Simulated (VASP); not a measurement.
# Ca(100) in VASP, part 2 of 3

Aim: model Ca(100) by a slab and find how far its highest filled level lies below the vacuum.

VASP 6.6.1; LDA; plane waves and PAW (Ca_pv).

So far. Step 2 (Potential and states of the slab): The vacuum level lies 2.91 eV above the Fermi level at the upper face; both faces agree, as the slab has next to no dipole.

## (3) The slab in a field, field -0.05

A field across the slab, with the atoms held, gives the electronic response: the dipole changes linearly with the field, and the energy has a linear term from the slab's own dipole and a quadratic one from its polarisability.

Contents of INCAR:

```
SYSTEM = Ca
PREC = Normal
ENCUT = 300
EDIFF = 1E-06
NELM = 120
ISMEAR = -1
SIGMA = 0.1
LREAL = .FALSE.
ALGO = Fast
GGA = CA
NBANDS = 35
LORBIT = 11
LWAVE = .FALSE.
LCHARG = .FALSE.
KPAR = 2
IDIPOL = 3
LDIPOL = .TRUE.
DIPOL = 0.5 0.5 0.5
EFIELD = -0.05
LVHAR = .TRUE.
```

Contents of POSCAR:

```
Ca
1.0
    3.9456558390      0.0000000000      0.0000000000
    0.0000000000      3.9456558390      0.0000000000
    0.0000000000      0.0000000000     34.7400000000
Ca
7
Direct
    0.0000000000      0.0000000000      0.2590673575
    0.5000000000      0.5000000000      0.3393782383
    0.0000000000      0.0000000000      0.4196891192
    0.5000000000      0.5000000000      0.5000000000
    0.0000000000      0.0000000000      0.5803108808
    0.5000000000      0.5000000000      0.6606217617
    0.0000000000      0.0000000000      0.7409326425
```

Contents of KPOINTS:

```
Automatic mesh
0
Gamma
14 14 1
0 0 0
```

Potentials, in the order of the species: Ca_pv (LDA family, release 64).

Command:

```
> mpirun -np 2 vasp_std
```

The program printed:

```text
[banner, memory and clock lines left out]
running    2 mpi-ranks, on    1 nodes
 distrk:  each k-point on    1 cores,    2 groups
 distr:  one band on    1 cores,    1 groups

 POSCAR found type information on POSCAR Ca
 POSCAR found :  1 types and       7 ions
 LDA part: xc-table for (Slater(with rela. corr.)+CA(PZ))
 , standard interpolation
 POSCAR, INCAR and KPOINTS ok, starting setup
 FFT: planning ... GRIDC
 FFT: planning ... GRID_SOFT
 FFT: planning ... GRID
 WAVECAR not read
 entering main loop
       N       E                     dE             d eps       ncg     rms          rms(c)
DAV:   1     0.469633399881E+03    0.46963E+03   -0.18586E+04  2851   0.150E+03
DAV:   2     0.690702049035E+02   -0.40056E+03   -0.39856E+03  2752   0.429E+02
DAV:   3    -0.900810177319E+01   -0.78078E+02   -0.77257E+02  3484   0.205E+02
DAV:   4    -0.152534998816E+02   -0.62454E+01   -0.61681E+01  3792   0.667E+01
DAV:   5    -0.155705280886E+02   -0.31703E+00   -0.31349E+00  4000   0.152E+01    0.292E+00
RMM:   6    -0.418726350737E+02   -0.26302E+02   -0.34790E+01  3528   0.308E+01    0.693E+00
RMM:   7    -0.184808158093E+02    0.23392E+02   -0.83460E+00  3725   0.159E+01    0.376E+00
RMM:   8    -0.149986464260E+02    0.34822E+01   -0.23492E+00  3519   0.760E+00    0.193E+00
RMM:   9    -0.162605126615E+02   -0.12619E+01   -0.17142E+00  3613   0.490E+00    0.359E+00
RMM:  10    -0.144809816257E+02    0.17795E+01   -0.59181E-01  3537   0.452E+00    0.933E-01
RMM:  11    -0.143867494719E+02    0.94232E-01   -0.22101E-01  3924   0.181E+00    0.452E-01
RMM:  12    -0.144754102508E+02   -0.88661E-01   -0.24836E-01  3662   0.145E+00    0.704E-01
RMM:  13    -0.144007766968E+02    0.74634E-01   -0.94626E-02  3977   0.999E-01    0.359E-01
RMM:  14    -0.143893774413E+02    0.11399E-01   -0.49755E-02  3748   0.619E-01    0.184E-01
RMM:  15    -0.143860356113E+02    0.33418E-02   -0.21578E-02  3859   0.422E-01    0.695E-02
RMM:  16    -0.143880646785E+02   -0.20291E-02   -0.18074E-02  3965   0.254E-01    0.555E-02
RMM:  17    -0.143886870919E+02   -0.62241E-03   -0.74791E-03  3894   0.207E-01    0.334E-02
RMM:  18    -0.143893524284E+02   -0.66534E-03   -0.51975E-03  3955   0.119E-01    0.157E-02
RMM:  19    -0.143899422236E+02   -0.58980E-03   -0.32853E-03  3878   0.708E-02    0.160E-02
RMM:  20    -0.143902753073E+02   -0.33308E-03   -0.20866E-03  3318   0.515E-02    0.653E-03
RMM:  21    -0.143904990726E+02   -0.22377E-03   -0.16102E-03  2827   0.363E-02    0.315E-03
RMM:  22    -0.143906544600E+02   -0.15539E-03   -0.11051E-03  2768   0.307E-02    0.287E-03
RMM:  23    -0.143907569906E+02   -0.10253E-03   -0.90930E-04  2742   0.244E-02    0.318E-03
RMM:  24    -0.143908286334E+02   -0.71643E-04   -0.66037E-04  2696   0.198E-02    0.219E-03
RMM:  25    -0.143908859260E+02   -0.57293E-04   -0.51200E-04  2629   0.181E-02    0.144E-03
RMM:  26    -0.143909349742E+02   -0.49048E-04   -0.43530E-04  2380   0.132E-02    0.921E-04
RMM:  27    -0.143909727488E+02   -0.37775E-04   -0.32913E-04  2449   0.128E-02    0.127E-03
RMM:  28    -0.143910063645E+02   -0.33616E-04   -0.30776E-04  2306   0.995E-03    0.802E-04
RMM:  29    -0.143910306527E+02   -0.24288E-04   -0.22562E-04  2323   0.843E-03    0.629E-04
RMM:  30    -0.143910528673E+02   -0.22215E-04   -0.21295E-04  2250   0.813E-03    0.718E-04
[...]
RMM:  34    -0.143911097420E+02   -0.10786E-04   -0.10609E-04  1992   0.484E-03    0.487E-04
RMM:  35    -0.143911195684E+02   -0.98265E-05   -0.96552E-05  1847   0.445E-03    0.733E-04
RMM:  36    -0.143911277670E+02   -0.81985E-05   -0.80881E-05  1645   0.369E-03    0.812E-04
RMM:  37    -0.143911351397E+02   -0.73728E-05   -0.72938E-05  1592   0.371E-03    0.902E-04
RMM:  38    -0.143911416004E+02   -0.64607E-05   -0.63961E-05  1462   0.340E-03    0.942E-04
RMM:  39    -0.143911474639E+02   -0.58635E-05   -0.58030E-05  1305   0.308E-03    0.103E-03
RMM:  40    -0.143911525091E+02   -0.50452E-05   -0.49881E-05  1249   0.290E-03    0.116E-03
RMM:  41    -0.143911572224E+02   -0.47133E-05   -0.46975E-05  1258   0.282E-03    0.119E-03
RMM:  42    -0.143911615319E+02   -0.43095E-05   -0.42662E-05  1224   0.271E-03    0.127E-03
RMM:  43    -0.143911654081E+02   -0.38762E-05   -0.38353E-05  1199   0.254E-03    0.133E-03
RMM:  44    -0.143911692315E+02   -0.38233E-05   -0.37894E-05  1177   0.230E-03    0.138E-03
RMM:  45    -0.143911725061E+02   -0.32746E-05   -0.32352E-05  1156   0.242E-03    0.142E-03
WARNING in EDDRMM: call to ZHEGV failed, returncode =   8  4     30
RMM:  46    -0.143911759547E+02   -0.34486E-05   -0.33956E-05  1138   0.236E-03    0.149E-03
RMM:  47    -0.143911789377E+02   -0.29830E-05   -0.29351E-05  1113   0.236E-03    0.153E-03
RMM:  48    -0.143911821455E+02   -0.32078E-05   -0.31413E-05  1112   0.238E-03    0.158E-03
RMM:  49    -0.143911851048E+02   -0.29593E-05   -0.28674E-05  1079   0.219E-03    0.161E-03
RMM:  50    -0.143911880619E+02   -0.29571E-05   -0.28801E-05  1070   0.208E-03    0.166E-03
RMM:  51    -0.143911908375E+02   -0.27757E-05   -0.27876E-05  1176   0.227E-03    0.155E-03
RMM:  52    -0.143911932009E+02   -0.23634E-05   -0.23301E-05  1094   0.210E-03    0.157E-03
RMM:  53    -0.143911956541E+02   -0.24531E-05   -0.24232E-05  1029   0.193E-03    0.160E-03
RMM:  54    -0.143911979967E+02   -0.23426E-05   -0.23134E-05  1064   0.208E-03    0.162E-03
RMM:  55    -0.143912001238E+02   -0.21271E-05   -0.21042E-05  1029   0.192E-03    0.165E-03
RMM:  56    -0.143912021973E+02   -0.20734E-05   -0.20742E-05  1055   0.187E-03    0.165E-03
RMM:  57    -0.143912042310E+02   -0.20337E-05   -0.19753E-05   999   0.183E-03    0.173E-03
RMM:  58    -0.143912060278E+02   -0.17968E-05   -0.17824E-05  1003   0.195E-03    0.177E-03
RMM:  59    -0.143912078842E+02   -0.18564E-05   -0.18480E-05   977   0.201E-03    0.179E-03
WARNING in EDDRMM: call to ZHEGV failed, returncode =   8  4     31
RMM:  60    -0.143912095306E+02   -0.16465E-05   -0.16357E-05   947   0.168E-03    0.181E-03
RMM:  61    -0.143912112421E+02   -0.17115E-05   -0.17384E-05  1088   0.187E-03    0.177E-03
RMM:  62    -0.143912127632E+02   -0.15211E-05   -0.15272E-05  1032   0.188E-03    0.176E-03
RMM:  63    -0.143912142469E+02   -0.14837E-05   -0.14906E-05   976   0.169E-03    0.175E-03
RMM:  64    -0.143912157239E+02   -0.14770E-05   -0.14671E-05   968   0.180E-03    0.177E-03
WARNING in EDDRMM: call to ZHEGV failed, returncode =   6  3     29
RMM:  65    -0.143912171058E+02   -0.13819E-05   -0.13912E-05   958   0.189E-03    0.177E-03
RMM:  66    -0.143912185521E+02   -0.14464E-05   -0.14331E-05   978   0.166E-03    0.179E-03
RMM:  67    -0.143912200568E+02   -0.15047E-05   -0.13825E-05  1015   0.172E-03    0.196E-03
RMM:  68    -0.143912215323E+02   -0.14755E-05   -0.14977E-05   951   0.183E-03    0.189E-03
RMM:  69    -0.143912232395E+02   -0.17072E-05   -0.16333E-05   928   0.180E-03    0.192E-03
RMM:  70    -0.143912251262E+02   -0.18867E-05   -0.17771E-05   907   0.164E-03    0.193E-03
WARNING in EDDRMM: call to ZHEGV failed, returncode =   6  3     24
RMM:  71    -0.143912271612E+02   -0.20350E-05   -0.19442E-05  1264   0.200E-03    0.193E-03
RMM:  72    -0.143912282364E+02   -0.10752E-05   -0.11414E-05  1092   0.174E-03    0.178E-03
RMM:  73    -0.143912299357E+02   -0.16993E-05   -0.16665E-05  1039   0.192E-03    0.176E-03
RMM:  74    -0.143912310899E+02   -0.11543E-05   -0.11375E-05  1072   0.196E-03    0.173E-03
RMM:  75    -0.143912322161E+02   -0.11262E-05   -0.11210E-05   966   0.187E-03    0.173E-03
RMM:  76    -0.143912334274E+02   -0.12112E-05   -0.12991E-05  1161   0.199E-03    0.152E-03
RMM:  77    -0.143912345899E+02   -0.11625E-05   -0.11220E-05  1003   0.203E-03    0.152E-03
RMM:  78    -0.143912360391E+02   -0.14492E-05   -0.13719E-05  1136   0.198E-03    0.152E-03
RMM:  79    -0.143912375211E+02   -0.14820E-05   -0.13401E-05   942   0.172E-03    0.155E-03
RMM:  80    -0.143912390387E+02   -0.15176E-05   -0.13758E-05   990   0.175E-03    0.146E-03
RMM:  81    -0.143912407179E+02   -0.16792E-05   -0.15238E-05   925   0.189E-03    0.145E-03
RMM:  82    -0.143912418795E+02   -0.11617E-05   -0.10479E-05   926   0.179E-03    0.143E-03
RMM:  83    -0.143912434163E+02   -0.15368E-05   -0.14519E-05   924   0.183E-03    0.145E-03
RMM:  84    -0.143912444071E+02   -0.99074E-06   -0.94705E-06   882   0.174E-03
   1 F= -.14391244E+02 E0= -.14244352E+02  d E =-.293785E+00
```

Elapsed: 5.1 min, on 2 MPI ranks of AMD EPYC 7R43, shared host; peak memory 0.6 GiB; 10 min of CPU time.

Parts of OUTCAR (step 3):

```text
The static configuration has the point symmetry D_4h.

 Found     36 irreducible k-points:

   k-points           NKPTS =     36   k-points in BZ     NKDIM =     36   number of bands    NBANDS=     35

   NELECT =      56.0000    total number of electrons

 dipolmoment           0.000000      0.000000     -0.093271 electrons x Angstroem

 E-fermi :  -0.1234

 k-point     1 :       0.0000    0.0000    0.0000
  band No.  band energies     occupation
    ...
     24      -3.3444      2.00000
     25      -2.7902      2.00000
     26      -2.1225      2.00000
     27      -1.4313      2.00000
     28      -0.8463      1.99855
     29       0.3159      0.02443
     30       0.4150      0.00914
     31       0.4863      0.00449
     32       0.6478      0.00089
     33       0.9577      0.00004
    ...

 k-point     2 :       0.0714    0.0000    0.0000
  band No.  band energies     occupation
    ...
     24      -3.2906      2.00000
     25      -2.7385      2.00000
     26      -2.0730      2.00000
     27      -1.3836      1.99999
     28      -0.7996      1.99769
     29       0.3356      0.02010
     30       0.3809      0.01283
     31       0.4202      0.00868
     32       0.4912      0.00428
     33       0.6651      0.00075
    ...

  Total       -4.5622703     -4.5622703     -3.9426055      0.0000000      0.0000000     -0.0000000
  in kB      -13.5152279    -13.5152279    -11.6795386      0.0000000      0.0000000     -0.0000000
  external PRESSURE =     -12.9033315 kB  Pullay stress =       0.0000000 kB

 POSITION                                       TOTAL-FORCE (eV/Angst)
 -----------------------------------------------------------------------------------
      0.00000      0.00000      9.00000         0.000000      0.000000      0.287335
      1.97283      1.97283     11.79000         0.000000     -0.000000     -0.084791
      0.00000      0.00000     14.58000         0.000000      0.000000     -0.001864
      1.97283      1.97283     17.37000        -0.000000      0.000000     -0.000114
      0.00000      0.00000     20.16000         0.000000     -0.000000      0.001865
      1.97283      1.97283     22.95000         0.000000      0.000000      0.086319
      0.00000      0.00000     25.74000        -0.000000      0.000000     -0.288749
 -----------------------------------------------------------------------------------
    total drift:                                0.000000     -0.000000      0.000287

  FREE ENERGIE OF THE ION-ELECTRON SYSTEM (eV)
  ---------------------------------------------------
  free  energy   TOTEN  =       -14.3912444071 eV

  energy  without entropy=      -14.0974596186  energy(sigma->0) =      -14.24435201

 vacuum level on the upper side and lower side of the slab         3.088         2.481

 total charge
# of ion       s       p       d       tot
------------------------------------------
    1        0.356   6.071   0.217   6.644
    2        0.334   6.096   0.266   6.696
    3        0.337   6.097   0.260   6.694
    4        0.337   6.097   0.260   6.694
    5        0.337   6.097   0.260   6.694
    6        0.334   6.096   0.266   6.696
    7        0.357   6.071   0.217   6.644
--------------------------------------------------
tot          2.392  42.624   1.745  46.762

[... 7 parts as in an earlier step ...]

[... 5 further parts left out ...]
```

This step gave:

- electronic cycles: 84
- Fermi energy: -0.1234 eV
- dipole moment: 0, 0, -0.09327 e·Å

The planar average of the electrostatic potential oscillates, so the rows of the table below give means over windows of 2.78 Å about each position, cut where the curve ends. Its maxima inside the range that stand out by 2 % of the span (Å: eV): 5.3: 2.82, 10.4: 1.04, 13.2: 0.966, 16.0: 0.974, 18.8: 0.974, 21.5: 0.966, 24.3: 1.04, 34.3: 3.21. Its minima: 0.5: 2.60, 9.0: -5.57, 11.8: -5.23, 14.6: -5.27, 17.4: -5.27, 20.1: -5.27, 22.9: -5.23, 25.7: -5.57.

Zero at the Fermi level. The planar average of the electrostatic potential by height; means over each step:

| height (Å) | planar average of the electrostatic potential (eV) |
| --- | --- |
| 1.39 | 2.67 |
| 4.17 | 2.78 |
| 6.95 | 1.73 |
| 9.73 | -2.03 |
| 12.51 | -1.88 |
| 15.29 | -1.89 |
| 18.07 | -1.89 |
| 20.85 | -1.90 |
| 23.63 | -1.86 |
| 26.41 | -1.71 |
| 29.19 | 2.86 |
| 31.97 | 3.10 |

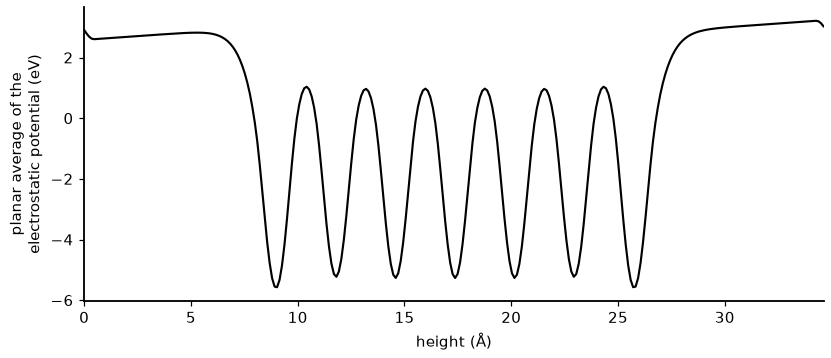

Planar average of the electrostatic potential, plotted against height.

Force by atom:

| atom | x (eV/Å) | y (eV/Å) | z (eV/Å) | size |
| --- | --- | --- | --- | --- |
| Ca1 | 0.000 | 0.000 | 0.287 | 0.287 |
| Ca2 | 0.000 | 0.000 | -0.085 | 0.085 |
| Ca3 | 0.000 | 0.000 | -0.002 | 0.002 |
| Ca4 | 0.000 | 0.000 | 0.000 | 0.000 |
| Ca5 | 0.000 | 0.000 | 0.002 | 0.002 |
| Ca6 | 0.000 | 0.000 | 0.086 | 0.086 |
| Ca7 | 0.000 | 0.000 | -0.289 | 0.289 |

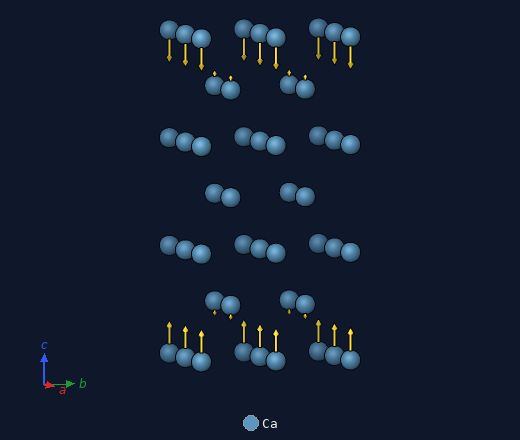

Force as arrows, the longest 0.289 eV/Å. 2×2×1 cells are drawn. Some periodic images of atoms are drawn too.

VASP counts the dipole in electrons times Å, so a positive number points the physical dipole along −c. A positive EFIELD is likewise a physical field along −c.

Energy at zero smearing: -14.24435 eV.

(Continued in part 3 of 3.)

[Lines on the potential files, build, host, timing and source positions are cut from VASP's logs without a mark.]

[Logs are printed without paths, hosts, clocks, repeated set-up lines and the standing remarks that a program may print on its own settings, such as how far it seeks lower states.]

[Hosts, paths, dates, database ids (printed as entryN), source tags and the programs' standing remarks are cut or masked in the printed files.]

[Runs that stopped without an error message from VASP are left out.]

[In band tables of VASP the shares of atoms and orbitals are scaled to a sum of 1 inside the atoms' spheres.]
